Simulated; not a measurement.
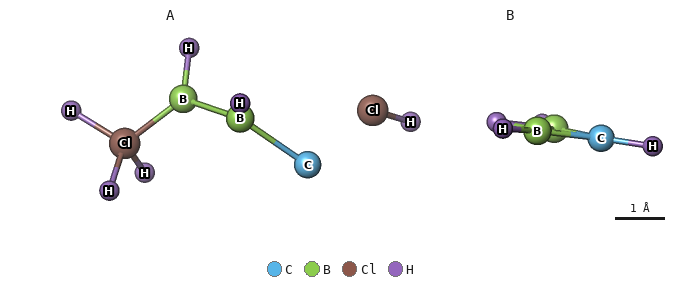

Two geometries of CH₅B₂Cl, drawn at one scale. One is the start of a relaxation, the other its converged end. Style: ball-and-stick. Shown at a tilt.

Level of theory: RKS PBE-D4/def2-SVP. (force threshold 0.03 eV/Å; at most 250 steps)

Which one is relaxed?

Structure B is the relaxed one. An H atom moves most after the best rigid fit: 4.29 Å. Largest moves by element: H 4.29 Å, Cl 2.06 Å, C 1.11 Å, B 0.95 Å. Near-neighbour distances that change, for instance: Cl–H 1.330 → 6.067 Å, C–H 4.094 → 1.091 Å, B–H 3.929 → 1.352 Å, B–Cl 1.558 → 3.776 Å. New bonds form: B–C (2.94 → 1.45 Å), B–H (3.93 → 1.35 Å), C–H (4.09 → 1.09 Å). Bonds break: B–Cl (1.56 → 3.78 Å), Cl–H (1.33 → 2.82 Å), Cl–H (1.33 → 6.07 Å). Among the angles between lasting bonds that change: C–B–B 118.7° → 53.6°, B–B–H 117.8° → 156.4°, C–B–H 115.4° → 151.0°. Among other motions, torsion angles change about B–B by about 90°. The energy falls by 1772.4 kJ/mol in 71 accepted moves (74 points after the start). Largest force component: 5 eV/Å at the start, 0.0034 eV/Å at the end. The line search rejected the trial steps at points 42, 66, 72 of the run, counted from 0. The forces were under the threshold at step 65 (counted from 0), but the run went on from there.

Time and hardware: the run behind this (9 atoms in its input) took 1.7 min of wall time on 2 threads of Arm Neoverse V1. Command: `dft run in.yaml --threads 2 --pin off --events-out ev --progress --plain --max-ram 4352MiB`. The host was shared, so the time is rough. The program was a development build.
